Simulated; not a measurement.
# How many bands does the GW gap of TeWO (2H monolayer (Janus)) need?, part 2 of 2

How do accuracy and time trade against each other in G0W0 on TeWO (2H monolayer (Janus))?

G0W0 on PBE, plane waves, PAW; PAW set soft_1. Known limits of the many-body steps: not at the basis limit; coarse mesh for a sheet; no spin-orbit coupling.

So far. Step 5 (918 empty bands, screening to 135 eV): Against the run with 6×6×1 mesh, 499 empty bands, screening to 90 eV, PAW set soft_1 files, the gap moves by +0.04 eV.

## 6. Changing the k mesh: 3×3×1 mesh, 232 empty bands, screening to 54 eV, PAW set soft_1 files

A second mesh at equal bands and cutoff isolates the sampling error. Bands and cutoff differ from the step before, so it is read against an earlier run that matches them.

input.yaml

```yaml
crystal:
  lattice:
    - [3.1874273731, 0.0, 0.0]
    - [-1.5937136866, 2.7603930778, 0.0]
    - [0.0, 0.0, 29.3]
  atoms:
    - { symbol: W, position: [0.3333333333, 0.6666666667, 0.5153992336] }
    - { symbol: O, position: [0.6666666667, 0.3333333333, 0.5520064464] }
    - { symbol: Te, position: [0.6666666667, 0.3333333333, 0.4479935536] }
  periodic: [true, true, false]
kpoints:
  mp_grid: { grid: [3, 3, 1] }
hamiltonian:
  xc: pbe
  pseudopotentials: { kind: paw, paw: { folder: soft_1 } }
scf:
  occupations: { method: fixed }
gw:
  n_empty_bands: 232
  ecut_chi: 54.0
  qp_bands: [v2, c2]
  qp_kpoints: band_edges
  screening: { model: contour_deformation }
```

Command:

```bash
$ dft run input.yaml --threads 8 --pin off --max-ram 17510MiB --backend cpu --events-out ev --progress --plain --runs-dir out
```

Numbers of over 12 decimals in the logs are rounded to 6 here.

Log:

```text
[...]
Crystal: 3 atoms, lattice volume = 257.798 Å³
Basis set: ecut = 420 eV, 5113 PW (Γ)
Bands: 22, of which v1, the nominal top of the filled ones, is band 18 counted from 1 (17 counted from 0)
Symmetry: 6 space group operations
[...]
k-points: 3 of 9 (time reversal used)
[...]
1    19     -3.8689   -13.7668    -3.6447   -17.9807  0.7194    -3.2837    -3.2996  root
     1    20     -2.5737   -15.5429    -4.0048   -20.2473  0.7111    -1.8487    -1.8741  root
     2    17     -7.5204   -20.9077     3.0815   -17.7878  0.7086    -7.5587    -7.5587  root
     2    18     -5.8357   -18.5542     1.2467   -17.3037  0.7191    -5.8394    -5.8394  root
     2    19     -3.8325   -14.7914    -4.0911   -19.4862  0.6989    -3.1949    -3.2287  root
     2    20     -3.0329   -14.7972    -3.5955   -19.0462  0.7563    -2.3273    -2.3794  root
[key lines of the parts left out:]
SCF converged after 13 iterations
Free energy (F): -17932.787222 eV
Fermi energy:    -4.600544 eV
```

Wall time 13 s (8 threads of Arm Neoverse V1, shared host); peak memory 1.4 GiB; 78 s of CPU time.

Numbers from this step:

```yaml
bands_summed: 250
plane_waves_in_the_screening_matrix: 197
g0w0_gap_on_the_mesh: 1.202 eV
k_of_the_valence_top: 0, 0, 0
k_of_the_conduction_bottom: 0, 0.3333, 0
starting_gap_on_the_mesh: 0.7316 eV
least_direct_g0w0_gap_on_the_computed_points: 2.548 eV
```

Against the run with 6×6×1 mesh, 232 empty bands, screening to 54 eV, PAW set soft_1 files, the gap moves by −0.04 eV. A band edge is found at another k point on this mesh.

## 7. Changing the k mesh: 9×9×1 mesh, 232 empty bands, screening to 54 eV, PAW set soft_1 files

Edit input.yaml of step 6 so:

```diff
@@ -11,3 +11,3 @@
 kpoints:
-  mp_grid: { grid: [3, 3, 1] }
+  mp_grid: { grid: [9, 9, 1] }
 hamiltonian:
```

Log:

```text
[...]
Crystal: 3 atoms, lattice volume = 257.798 Å³
Basis set: ecut = 420 eV, 5113 PW (Γ)
Bands: 22, of which v1, the nominal top of the filled ones, is band 18 counted from 1 (17 counted from 0)
Symmetry: 6 space group operations
[...]
k-points: 12 of 81 (time reversal used)
[...]
1    20     -2.3410   -16.5423    -3.7709   -21.1301  0.6992    -1.5013    -1.5241  root
[...]
11    17     -7.4673   -20.9189     2.9918   -17.7964  0.7016    -7.5986    -7.5981  root
    11    18     -5.8657   -18.3952     0.9998   -17.3663  0.7156    -5.8948    -5.8948  root
    11    19     -3.8359   -15.1681    -3.7235   -19.5402  0.7070    -3.1616    -3.1873  root
    11    20     -3.0157   -14.7968    -3.5075   -19.0254  0.7144    -2.2771    -2.2947  root
[key lines of the parts left out:]
SCF converged after 12 iterations
Free energy (F): -17932.750521 eV
Fermi energy:    -4.596815 eV
```

Run time: 2.2 min. Hardware: 8 threads; peak memory 3 GiB.

This step gave:

```
bands summed                                 : 250
plane waves in the screening matrix          : 197
G0W0 gap on the mesh                         : 1.248 eV
k of the valence top                         : 0, 0, 0
k of the conduction bottom                   : 0, 0.4444, 0
starting gap on the mesh                     : 0.7049 eV
least direct G0W0 gap on the computed points : 2.202 eV
```

Against the run with 3×3×1 mesh, 232 empty bands, screening to 54 eV, PAW set soft_1 files, the gap moves by +0.05 eV, while the start moved by −0.03 eV. A band edge is found at another k point on this mesh.

## 8. Convergence and cost

Times are wall times on 8 threads of Arm Neoverse V1, shared host, good to a factor of about two.

```csv
mesh,files,frequency,bands summed,cutoff (eV),start (eV),G0W0 (eV),time,host memory (GiB)
6×6×1,PAW set soft_1,contour deformation,100,27,0.716,1.401,11 s,1.1
6×6×1,PAW set soft_1,contour deformation,250,54,0.716,1.243,42 s,2.8
6×6×1,PAW set soft_1,contour deformation,517,90,0.716,1.240,3.5 min,7.1
6×6×1,PAW set soft_1,contour deformation,936,135,0.716,1.275,16 min,14
3×3×1,PAW set soft_1,contour deformation,250,54,0.732,1.202,13 s,1.4
9×9×1,PAW set soft_1,contour deformation,250,54,0.705,1.248,2.2 min,3.0
```

The parts of the quasiparticle energy at the two band edges (eV; QP = start + Σx + Σc − Vxc):

```csv
run,edge,start,Σx,Σc,Vxc,Z,QP
100 bands,valence top,-4.60,-20.00,1.53,-18.70,0.72,-4.36
100 bands,conduction bottom,-3.88,-12.94,-3.34,-17.20,0.73,-2.96
250 bands,valence top,-4.60,-20.00,1.37,-18.70,0.71,-4.52
250 bands,conduction bottom,-3.88,-12.94,-3.66,-17.20,0.73,-3.28
517 bands,valence top,-4.60,-20.00,1.18,-18.70,0.71,-4.71
517 bands,conduction bottom,-3.88,-12.94,-3.85,-17.20,0.72,-3.47
936 bands,valence top,-4.60,-20.00,1.03,-18.70,0.70,-4.86
936 bands,conduction bottom,-3.88,-12.94,-3.97,-17.20,0.72,-3.58
```

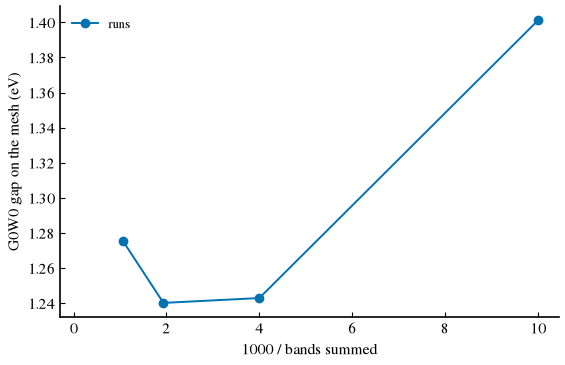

The gap against one over the number of bands.

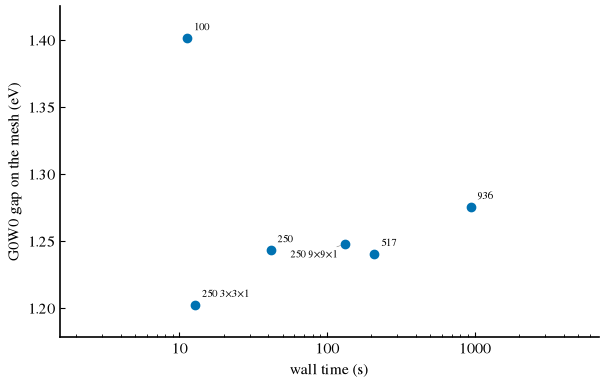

Result against wall time.

## 9. Results

```
100 bands, 27 eV  : 1.401 eV
250 bands, 54 eV  : 1.243 eV
517 bands, 90 eV  : 1.240 eV
936 bands, 135 eV : 1.275 eV
mesh and start    : 6×6×1, PBE
```

What this shows: From 100 to 936 bands the gap moves by −0.13 eV while the time grows 83-fold. Σc changes by −0.50 eV at the valence top and −0.62 eV at the conduction bottom, so the levels themselves move more than the gap between them. The gap turns back along the series, so no limit is drawn from it. On the 3×3×1 mesh in place of 6×6×1 the gap differs by −0.04 eV, of which +0.02 eV is already in the start. On the 9×9×1 mesh in place of 6×6×1 the gap differs by +0.005 eV, of which −0.01 eV is already in the start. The mesh in the plane is coarse for a sheet; gap and any exciton binding can still move on denser ones. The many-body steps are scalar-relativistic: spin-orbit coupling is not in them.

[Paths, hosts, dates, memory and timing lines, banners, echoed tables and standing remarks are left out of the program output.]

[Logs are printed without paths, hosts, clocks, repeated set-up lines and the standing remarks that a program may print on its own settings, such as how far it seeks lower states.]

[Runs of the session that timed out or met a known fault of the program may be left out.]

[Cells called generated may have been cut or substituted from an entry of the Crystallography Open Database or the Materials Project.]

[Hosts, paths, dates, database ids (printed as entryN), source tags and the programs' standing remarks are cut or masked in the printed files.]
